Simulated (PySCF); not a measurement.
**NMR shielding calculation, with input and output: C₇H₇F₃Se**

System: C₇H₇F₃Se.
Method: GIAO PBE0/pcSseg-1 NMR shielding, non-relativistic, IEF-PCM benzene (PySCF 2.14.0).

The geometry comes from this level: GFN2-xTB. Figures and captions count atoms from 1; the log counts them from 0 in places.

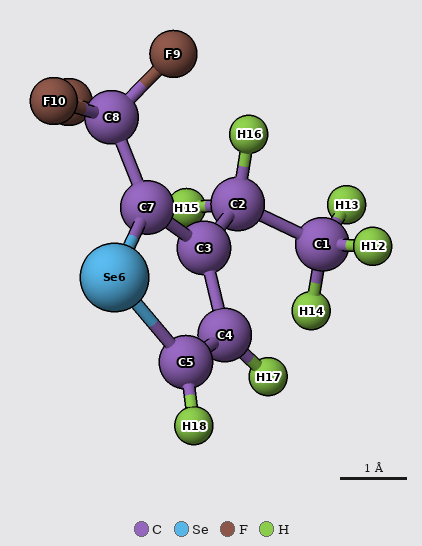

Figure 1. The input geometry (ball-and-stick view, seen at a tilt; atoms are numbered from 1 in the order of the input). Bond lengths as drawn: C–C 1.36 to 1.52 Å, C–F 1.34 to 1.35 Å, C–H 1.07 to 1.09 Å and C–Se 1.85 to 1.86 Å.

### The input
```
{"job": {"xc": "PBE0", "basis": "pcSseg-1", "solvent": "benzene", "kind": "nmr", "pop": false}, "charge": 0, "multiplicity": 1}
C     -2.065886    -1.215666     0.243754
C     -0.554707    -1.155886     0.048353
C     -0.026498     0.230016    -0.174737
C     -0.793280     1.326150    -0.649739
C     -0.110615     2.491192    -0.796948
Se     1.674002     2.348112    -0.338467
C      1.283140     0.570325     0.043967
C      2.363087    -0.316271     0.530020
F      2.162771    -0.775338     1.782072
F      3.543340     0.328376     0.551020
F      2.540451    -1.413317    -0.231103
H     -2.375858    -0.546801     1.043235
H     -2.358485    -2.228104     0.510757
H     -2.591159    -0.942476    -0.667877
H     -0.275242    -1.773487    -0.811469
H     -0.061990    -1.586245     0.923148
H     -1.841161     1.242817    -0.875999
H     -0.520669     3.422921    -1.141645
```

The first line tells a small driver script what to run in PySCF; the rest is the geometry in Å.

Launched with:
```bash
OMP_NUM_THREADS=1 python <driver script> task.json out
```

### Log
```
coarse grid: 76800 points
cycle   1  E = -2970.6745843143  dE =  9.434e-01  |g| = 1.152e+00  |ddm| = 4.419e+00
cycle   2  E = -2970.4922300126  dE =  1.824e-01  |g| = 1.482e+00  |ddm| = 1.510e+00
cycle   3  E = -2970.8330019812  dE = -3.408e-01  |g| = 2.229e-01  |ddm| = 1.123e+00
cycle   4  E = -2970.8407557751  dE = -7.754e-03  |g| = 1.200e-01  |ddm| = 2.992e-01
cycle   5  E = -2970.8443471239  dE = -3.591e-03  |g| = 2.221e-02  |ddm| = 1.188e-01
cycle   6  E = -2970.8444298265  dE = -8.270e-05  |g| = 6.636e-03  |ddm| = 2.150e-02
cycle   7  E = -2970.8444396975  dE = -9.871e-06  |g| = 2.528e-03  |ddm| = 7.771e-03
final grid: 163952 points
cycle   8  E = -2970.8444994519  dE =  3.031e-06  |g| = 4.255e-03  |ddm| = 6.655e-03
cycle   9  E = -2970.8444889468  dE =  1.051e-05  |g| = 7.606e-03  |ddm| = 1.127e-02
cycle  10  E = -2970.8445039787  dE = -1.503e-05  |g| = 3.211e-04  |ddm| = 7.474e-03
cycle  11  E = -2970.8445040023  dE = -2.359e-08  |g| = 7.973e-05  |ddm| = 3.550e-04
cycle  12  E = -2970.8445040037  dE = -1.393e-09  |g| = 1.474e-05  |ddm| = 7.861e-05
cycle  13  E = -2970.8445040037  dE = -3.547e-11  |g| = 3.647e-06  |ddm| = 1.509e-05
```

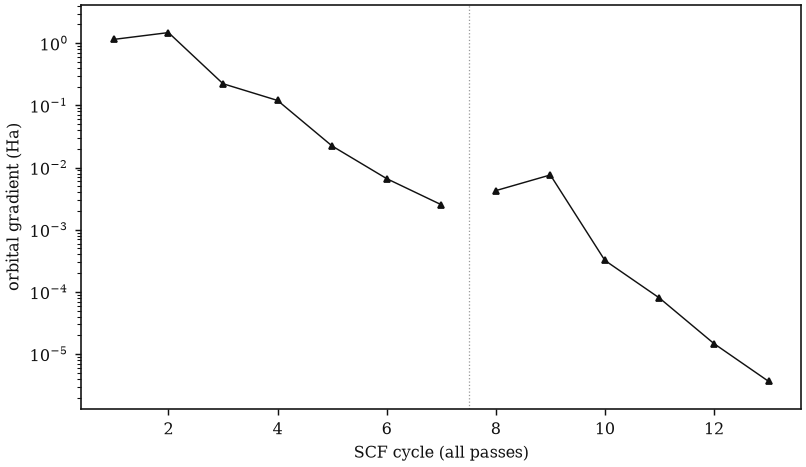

Figure 2. Convergence of the self-consistent field: orbital gradient against the SCF cycle. The dotted line marks the change from a coarse to the final integration grid. The first 7 cycles use a coarse grid, the final grid takes over at cycle 8, and the field converges after 13 cycles in all.

```
converged SCF energy = -2970.8445040037

GIAO shielding tensors (ppm)
atom      isotropic    diamagn.    paramagn.     s11        s22        s33       span
  0 C      173.056     247.543     -74.487    162.266    171.973    184.930     22.664
  1 C      161.611     245.218     -83.607    151.085    160.501    173.247     22.162
  2 C       31.668     256.677    -225.009    -47.195      2.694    139.505    186.700
  3 C       51.717     249.640    -197.923    -30.151     41.117    144.184    174.335
  4 C       39.969     258.293    -218.324    -58.836     33.597    145.145    203.981
  5 Se    1141.968    2995.195   -1853.227    778.054   1312.466   1335.384    557.330
  6 C       46.522     264.771    -218.249    -17.844     51.539    105.870    123.715
  7 C       53.915     240.402    -186.487     50.331     52.568     58.845      8.514
  8 F      243.002     476.093    -233.090    165.158    224.119    339.731    174.572
  9 F      241.805     469.478    -227.673    183.504    192.333    349.577    166.073
 10 F      239.449     476.121    -236.671    160.633    229.451    328.264    167.631
 11 H       30.417      30.212       0.205     26.530     28.692     36.029      9.499
 12 H       30.164      27.709       2.456     24.671     27.970     37.853     13.182
 13 H       29.986      30.095      -0.110     25.217     28.466     36.276     11.059
 14 H       28.677      29.963      -1.286     22.664     29.520     33.846     11.181
 15 H       28.425      31.326      -2.902     20.801     30.545     33.928     13.127
 16 H       24.306      32.344      -8.038     19.589     24.505     28.823      9.234
 17 H       23.747      30.212      -6.465     20.627     22.870     27.743      7.116
```

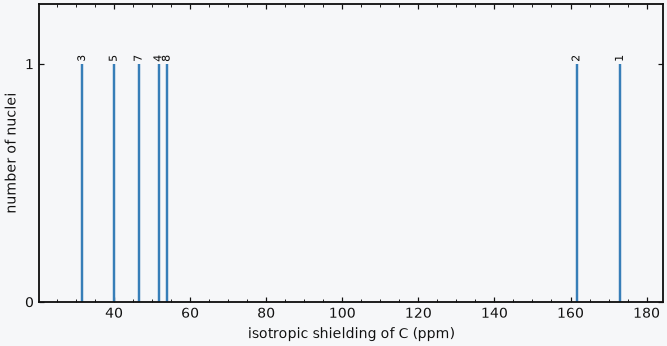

Figure 3. Isotropic shieldings of the carbon nuclei in this fixed geometry, labelled by atom number; shielding grows to the right, so chemical shift grows to the left. The least shielded is C3 (31.7 ppm), the most shielded C1 (173.1 ppm).

### Summary

| quantity | value |
| --- | --- |
| outcome | converged |
| total energy | −2970.844504 hartree |
| HOMO | −7.11 eV |
| LUMO | −1.22 eV |
| dipole moment | 3.33 D |
| isotropic shielding, C | 31.7 to 173.1 ppm |
| isotropic shielding, Se | 1142.0 ppm |
| isotropic shielding, F | 239.4 to 243.0 ppm |
| isotropic shielding, H | 23.7 to 30.4 ppm |
| hardware | 1 CPU thread, shared host |
| wall time | 79 s |
| peak memory | 1.4 GiB |

### Remarks

Spin–orbit coupling is left out, which matters for the heavy atoms.

Hardware: one thread of Intel Xeon at 2.8 GHz. The machine was shared with other jobs.
